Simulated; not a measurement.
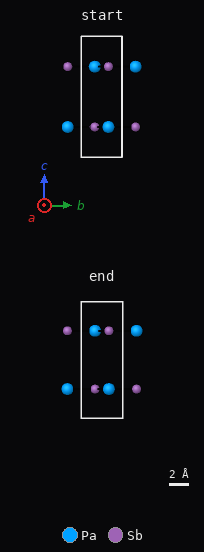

The structure of a crystal of PaSb (built on the hBN type) before (top) and after (bottom) a relaxation, at one scale.

The picture is a ball-and-stick view of the cell of the calculation, seen along the a axis.

Case: volume 72.056 Å^3/atom.

All numbers below come from an electronic-structure code, DFT PBEsol, scalar-relativistic, plane waves, PAW. Settings: plane-wave cutoff 420 eV; k-point mesh 8 × 8 × 4; occupations gaussian; smearing width 0.05 eV; collinear spin; cell relaxed at fixed volume; force threshold 0.04 eV/Å; at most 40 steps.

Q: Describe what moved and what it gained.

A: After 1 accepted move (2 points after the start) the energy has fallen by 17.9 meV per atom. All forces vanish by symmetry, so only the cell relaxes. The pressure goes from 0.69 to −0.57 GPa. At 1 point the geometry stayed and the basis and grid were re-selected for the new cell (energy shift of less than 0.05 meV per atom at most each time). No atom moves by more than 0.005 Å relative to the cell. The drawn cell changes at constant volume: a = b 5.062 → 5.154 Å (+1.8 %), c 12.990 → 12.529 Å (−3.6 %). Among the contacts that change: Pa–Sb 2.922 → 2.976 Å. The space group stays P6_3/mmc (No. 194). The run took of the order of 4 core-minutes on a shared host.
